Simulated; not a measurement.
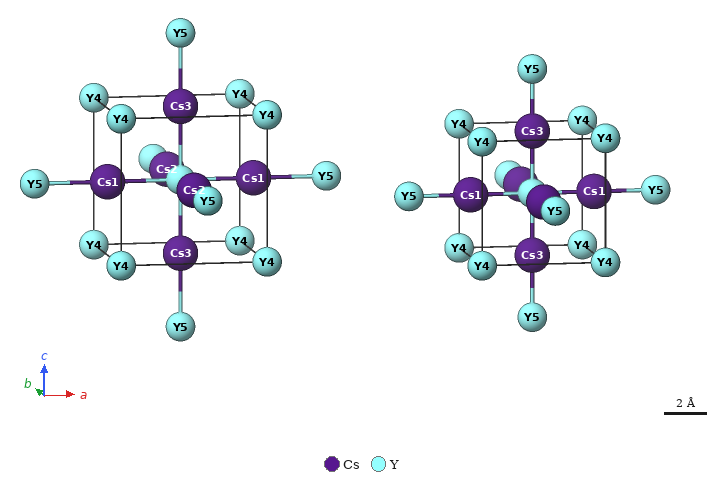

Two geometries of a crystal of Cs3Y2 (a generated structure, set up in Pm-3m) (coarse preliminary run), drawn at one scale. One is the start of a relaxation, the other its converged end. A ball-and-stick model of the cell of the calculation, seen slightly off an axis.

All numbers below come from an electronic-structure code, DFT PBE, scalar-relativistic, plane waves, PAW. Set-up: plane-wave cutoff 420 eV; k-point mesh 4 × 4 × 4; occupations gaussian; smearing width 0.1 eV; no spin polarisation; cell and atoms relaxed; force threshold 0.04 eV/Å; at most 70 steps.

### Which one is relaxed?

The left one is the relaxed one. No atom moves by more than 0.005 Å relative to the cell. The drawn cell changes as follows: a = b = c 6.038 → 7.147 Å (+18.4 %); the volume changes by +65.8 %. Near-neighbour distances that change, for instance: Cs1–Y5 3.019 → 3.573 Å. The space group stays Pm-3m (No. 221). The energy falls by 239 meV per atom in 4 accepted moves (5 points after the start). All forces vanish by symmetry, so only the cell relaxes. Pressure: 3.81 GPa at the start and 0.14 GPa at the end. At 1 point the geometry stayed and the basis and grid were re-selected for the new cell (energy shift of 6.8 meV per atom at most each time). The run took 24 s on 1 thread of AMD EPYC 7B13 (Zen 3) (shared host), peak memory 0.58 GiB.
